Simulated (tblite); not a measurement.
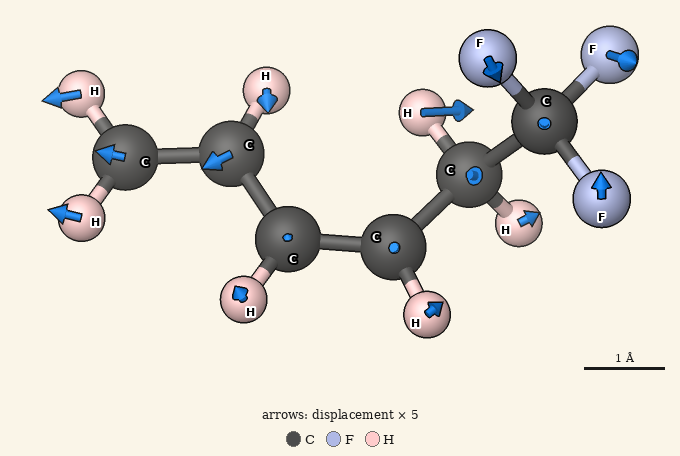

A relaxation of C6H7F3. The starting structure is drawn; blue arrows show the displacements, 5 times their true length. The two geometries are superimposed by the best rigid fit.

Style: ball-and-stick. Shown at a tilt.

Method: tblite 0.8.0, GFN2-xTB geometry optimisation, gas phase. 

**What did the optimiser do to the structure, and how much energy did it gain?**

An H atom moves most after the best rigid fit: 0.16 Å. Largest moves by element: H 0.16 Å, F 0.15 Å, C 0.09 Å. Among the contacts that change: C–F 1.391 → 1.340 Å, C–H 1.136 → 1.094 Å, C–C 1.473 → 1.500 Å, C–H 1.097 → 1.076 Å. Bond angles that change, for instance: C–C–H 126.0° → 118.0°, C–C–C 116.5° → 122.6°, F–C–F 112.0° → 106.3°. The energy falls by 0.426 eV in 40 geometry steps.

Timing: the GFN2-xTB geometry optimisation behind this (16 atoms in its input) took 0.22 s on one thread of Intel Xeon Platinum 8488C, with a peak memory of 0.18 GiB. The host was shared with other jobs, which can slow a run.
